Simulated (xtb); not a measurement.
# C2H4Br2 (1,2-dibromoethane): GFN0-xTB

Aim: the vertical singlet–triplet gap of C2H4Br2 (1,2-dibromoethane) at GFN0-xTB, from 2 runs. 

The calculation is run with xtb 6.7.1.

4 further runs of the same task are left out: 4 set aside as unsound or not needed.

### 1 The structure to begin with

C2H4Br2: 8 atoms, total charge 0, spin state singlet. SMILES: `BrCCBr`. The coordinates come from a PBE0-D4/def2-TZVP relaxation. This is a higher conformer, about 8 kJ/mol above the lowest found by a separate search.

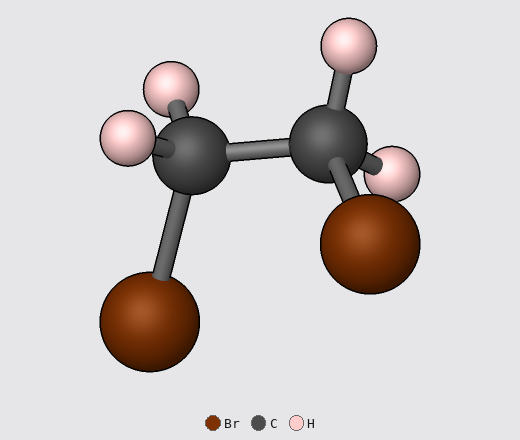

The structure, seen from a chosen angle (bromine brown, carbon dark grey, hydrogen pink).

### 2 Energy and gradient at GFN0-xTB

.CHRG

```
0
```

.UHF

```
0
```

start.xyz

```xyz
8
C2H4Br2
Br    -2.13690     0.20270    -0.67080
C     -0.45450     0.60250     0.20440
C      0.63850    -0.35880    -0.16140
Br     0.34740    -2.13920     0.54680
H     -0.18210     1.60740    -0.11990
H     -0.65400     0.60610     1.27370
H      0.74370    -0.46660    -1.23860
H      1.58270    -0.01960     0.26580
```

Run with:

```bash
$ xtb start.xyz --gfn 0 --grad > start.out 2> xtb.err
```

Output:

```text
* xtb version 6.7.1
   ID    Z sym.   atoms
    1   35 Br     1, 4
    2    6 C      2, 3
    3    1 H      5-8

           -------------------------------------------------
          |                Calculation Setup                |
           -------------------------------------------------

          program call               : xtb start.xyz --gfn 0 --grad
          coordinate file            : start.xyz
          omp threads                :                     1

           -------------------------------------------------
          |                 G F N 0 - x T B                 |
           -------------------------------------------------

      * Hamiltonian:
        H0-scaling (s, p, d)           2.000000    2.486800    2.270000
        zeta-weighting                 1.000000
      * Dispersion:
        s8                             2.850000
        a1                             0.800000
        a2                             4.600000
        s9                             0.000000
      * Repulsion:
        kExp                           1.500000
        rExp                           1.000000
      * Coulomb:
        alpha                          0.000000
        third order                    atomic
        anisotropic                    false
      * Polar bond correction:
        rad-shift                      0.053700
        strength                      -0.012900
        en-exp                         3.484700
        en-scale                       0.509700

          ...................................................
          :                      SETUP                      :
          :.................................................:
          :  # basis functions                  36          :
          :  # atomic orbitals                  34          :
          :  # shells                           18          :
          :  # electrons                        26          :
          :  electronic temp.          300.0000000     K    :
          :  accuracy                    1.0000000          :
          :  -> integral cutoff          0.2500000E+02      :
          :  -> integral neglect         0.1000000E-07      :
          ...................................................
  Checking positiv definite overlap ...  done.

         #    Occupation            Energy/Eh            Energy/eV
      -------------------------------------------------------------
         1        2.0000           -0.7333960             -19.9567
       ...           ...                  ...                  ...
         7        2.0000           -0.5142606             -13.9937
         8        2.0000           -0.4781288             -13.0105
         9        2.0000           -0.4696622             -12.7802
        10        2.0000           -0.4218563             -11.4793
        11        2.0000           -0.4202890             -11.4366
        12        2.0000           -0.4166842             -11.3386
        13        2.0000           -0.4159871             -11.3196 (HOMO)
        14                         -0.2530706              -6.8864 (LUMO)
        15                         -0.2410766              -6.5600
        16                         -0.1357197              -3.6931
        17                         -0.1068376              -2.9072
        18                         -0.0978419              -2.6624
       ...                                ...                  ...
        34                          0.3795573              10.3283
      -------------------------------------------------------------
                  HL-Gap            0.1629164 Eh            4.4332 eV
             Fermi-level            0.0000000 Eh            0.0000 eV

 EHT (total)                   0 d,  0 h,  0 min,  0.002 sec
 EHT setup                      ...        0 min,  0.000 sec (  2.229%)
 Coordination number            ...        0 min,  0.000 sec (  0.825%)
 EEQ model density              ...        0 min,  0.000 sec (  1.080%)
 D4 Dispersion                  ...        0 min,  0.000 sec (  4.975%)
 Integral evaluation            ...        0 min,  0.000 sec ( 25.572%)
 Cholesky factorization         ...        0 min,  0.000 sec (  2.467%)
 Zeroth order Hamiltonian       ...        0 min,  0.000 sec ( 16.500%)
 Gradient calculation           ...        0 min,  0.001 sec ( 42.157%)

         :::::::::::::::::::::::::::::::::::::::::::::::::::::
         ::                     SUMMARY                     ::
         :::::::::::::::::::::::::::::::::::::::::::::::::::::
         :: total energy             -13.748185551304 Eh    ::
         :: gradient norm              0.015980359377 Eh/a0 ::
         :: HOMO-LUMO gap              4.433181888753 eV    ::
         ::.................................................::
         :: H0 energy                -13.808648266889 Eh    ::
         :: repulsion energy           0.101086120932 Eh    ::
         :: electrostat energy        -0.038615174876 Eh    ::
         :: -> Gsolv                   0.000000000000 Eh    ::
         ::    -> Gsasa                0.000000000000 Eh    ::
         ::    -> Gshift               0.000000000000 Eh    ::
         :: dispersion energy         -0.002008230471 Eh    ::
         :: short-range corr.          0.000000000000 Eh    ::
         :: add. restraining           0.000000000000 Eh    ::
         :: total charge              -0.000000000000 e     ::
         :::::::::::::::::::::::::::::::::::::::::::::::::::::

           -------------------------------------------------
          |                Property Printout                |
           -------------------------------------------------

    * Orbital Energies and Occupations

         #    Occupation            Energy/Eh            Energy/eV
      -------------------------------------------------------------
         1        2.0000           -0.7333960             -19.9567
         2        2.0000           -0.7326715             -19.9370
         3        2.0000           -0.6203736             -16.8812
         4        2.0000           -0.5954822             -16.2039
         5        2.0000           -0.5478807             -14.9086
         6        2.0000           -0.5376519             -14.6303
         7        2.0000           -0.5142606             -13.9937
         8        2.0000           -0.4781288             -13.0105
         9        2.0000           -0.4696622             -12.7802
        10        2.0000           -0.4218563             -11.4793
        11        2.0000           -0.4202890             -11.4366
        12        2.0000           -0.4166842             -11.3386
        13        2.0000           -0.4159871             -11.3196 (HOMO)
        14                         -0.2530706              -6.8864 (LUMO)
        15                         -0.2410766              -6.5600
        16                         -0.1357197              -3.6931
        17                         -0.1068376              -2.9072
        18                         -0.0978419              -2.6624
        19                         -0.0902236              -2.4551
        20                         -0.0601957              -1.6380
        21                         -0.0501284              -1.3641
        22                         -0.0402741              -1.0959
        23                         -0.0394080              -1.0723
        24                         -0.0344508              -0.9375
       ...                                ...                  ...
        34                          0.3795573              10.3283
      -------------------------------------------------------------
                  HL-Gap            0.1629164 Eh            4.4332 eV
             Fermi-level            0.0000000 Eh            0.0000 eV

     #   Z          covCN         q      C6AA      α(0)
     1  35          1.000    -0.210   186.414    22.029
     2   6          3.803    -0.018    23.391     6.970
     3   6          3.803    -0.018    23.391     6.970
     4  35          1.000    -0.210   186.414    22.029
     5   1          0.926     0.100     1.787     2.090
     6   1          0.926     0.128     1.547     1.945
     7   1          0.926     0.128     1.547     1.945
     8   1          0.926     0.100     1.787     2.090

 Mol. C6AA /au·bohr⁶  :       1772.082591
 Mol. C8AA /au·bohr⁸  :      82277.984664
 Mol. α(0) /au        :         66.067594

Wiberg/Mayer (AO) data.
largest (>0.10) Wiberg bond orders for each atom

 ---------------------------------------------------------------------------
     #   Z sym  total        # sym  WBO       # sym  WBO       # sym  WBO
 ---------------------------------------------------------------------------
     1  35      1.120 --     2      1.013
     2   6      3.962 --     1      1.013     3      1.008     6      0.961
                             5      0.958
     3   6      3.962 --     4      1.013     2      1.008     7      0.961
                             8      0.958
     4  35      1.120 --     3      1.013
     5   1      0.989 --     2      0.958
     6   1      0.989 --     2      0.961
     7   1      0.989 --     3      0.961
     8   1      0.989 --     3      0.958
 ---------------------------------------------------------------------------

Topologies differ in total number of bonds
Writing topology from bond orders to xtbtopo.mol

 dipole moment from electron density (au)
     X       Y       Z
   0.8302   0.9172   0.0702  total (Debye):    3.150

           -------------------------------------------------
          | TOTAL ENERGY              -13.748185551304 Eh   |
          | GRADIENT NORM               0.015980359377 Eh/α |
          | HOMO-LUMO GAP               4.433181888753 eV   |
           -------------------------------------------------

------------------------------------------------------------------------
------------------------------------------------------------------------
 total:
 * wall-time:     0 d,  0 h,  0 min,  0.010 sec
 *  cpu-time:     0 d,  0 h,  0 min,  0.010 sec
 * ratio c/w:     0.998 speedup
 SCF:
 * wall-time:     0 d,  0 h,  0 min,  0.002 sec
 *  cpu-time:     0 d,  0 h,  0 min,  0.002 sec
 * ratio c/w:     1.000 speedup
```

Standard error:

```text
normal termination of xtb
```

Wall time 0.027 s (1 thread of Arm Neoverse V1, shared host).

[end of part 1 of 2]
